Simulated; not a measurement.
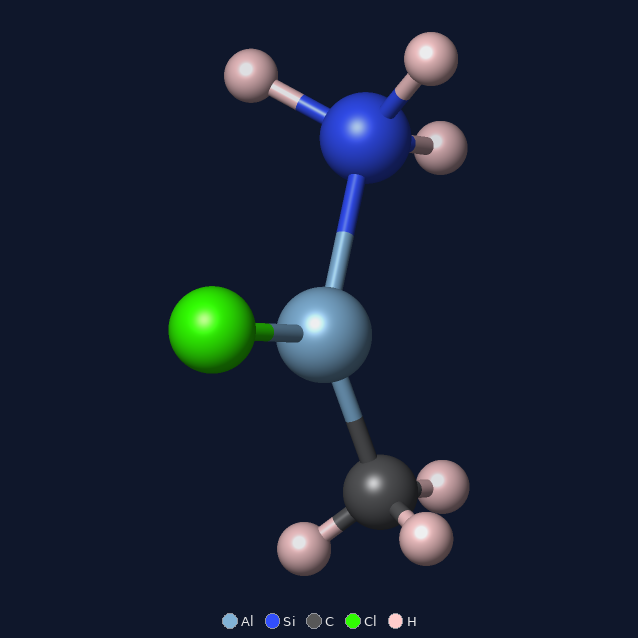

Computed geometry: PBE0-D4/def2-TZVP optimisation.

Give the formula.

CH6AlClSi, 10 atoms: 1 carbon, 6 hydrogen, 1 aluminium, 1 chlorine and 1 silicon.

Count the bonded pairs by element.

3 C–H, 3 Si–H, 1 Al–Si, 1 Al–Cl, 1 C–Al. Sticks follow a distance rule.

The parts below concern this one geometry. Atoms keep their numbers from picture to picture.

**Shape**

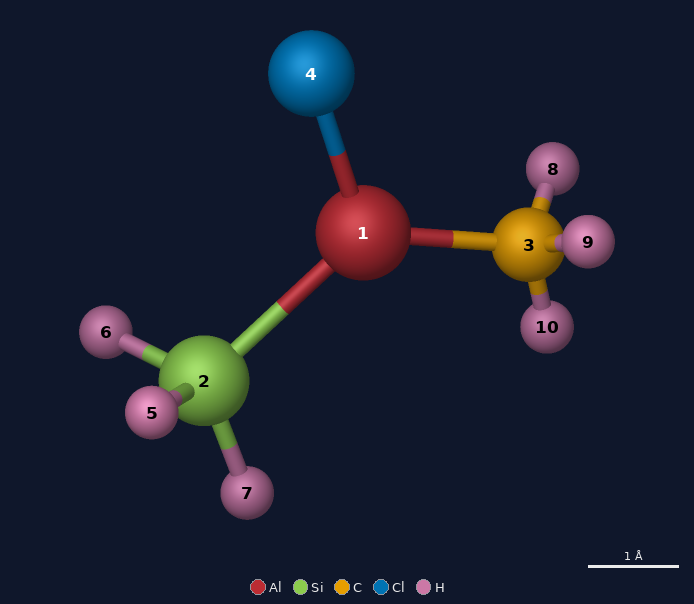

Give these bond angles: Si2–Al1–C3, Si2–Al1–Cl4, C3–Al1–Cl4, Al1–Si2–H5, Al1–Si2–H6, Al1–Si2–H7, Al1–C3–H8, Al1–C3–H9, Al1–C3–H10.

| angle | degrees |
| --- | --- |
| Si2–Al1–C3 | 128.1 |
| Si2–Al1–Cl4 | 114.8 |
| C3–Al1–Cl4 | 117.0 |
| Al1–Si2–H5 | 110.7 |
| Al1–Si2–H6 | 110.5 |
| Al1–Si2–H7 | 112.3 |
| Al1–C3–H8 | 110.6 |
| Al1–C3–H9 | 110.2 |
| Al1–C3–H10 | 112.6 |

**Electronic properties**

Properties computed with RKS PBE0-D4/def2-TZVPP.

What is the dispersion correction?

−17.0 kJ/mol.

Give the LUMO energy (Kohn–Sham orbital) at this level.

−1.65 eV.

Give the HOMO energy (Kohn–Sham orbital) at this level.

−7.55 eV.

**Vibrations**

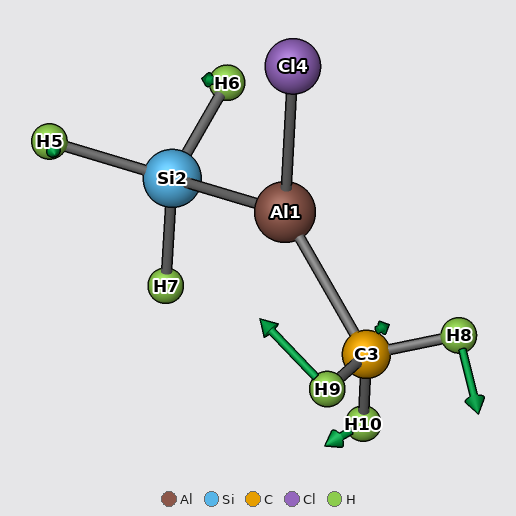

The arrows show one normal mode. Harmonic vibrations computed with RKS PBE0-D4/def2-TZVP at a stationary point of the same level.

What kind of motion is it?

Mostly Al–C–H bending.

At what wavenumber does it lie?

628 cm⁻¹; it is mode 10 of 24 counted from the lowest.

**Charges**

The questions are on Mulliken charges. Level of theory: RKS PBE0-D4/def2-TZVP.

Which atom carries the highest charge (most positive or least negative)?

Al1 (0.58 e).

And the lowest?

C3 (−0.60 e).

Give the Mulliken charges atom by atom.

| atom | value (e) |
| --- | --- |
| Al1 | 0.58 |
| Si2 | −0.13 |
| C3 | −0.60 |
| Cl4 | −0.27 |
| H5 | −0.01 |
| H6 | −0.01 |
| H7 | −0.01 |
| H8 | 0.15 |
| H9 | 0.15 |
| H10 | 0.15 |

Mulliken values depend strongly on the basis set and can even reverse the polarity of a bond.

Wall-clock times with 10 atoms in the input: PBE0-D4/def2-TZVPP, 2.8 s; PBE0-D4/def2-TZVP relaxation, 89 s; PBE0-D4/def2-TZVP vibrational analysis, 96 s. They ran on 4 threads of Arm Neoverse V2. Launch command: `dft run in.yaml --threads 4 --pin off --events-out ev --progress --plain --max-ram 9574MiB`. The times give a sense of scale, and aren't a controlled comparison. The hosts were shared with other jobs. The program was a development build.
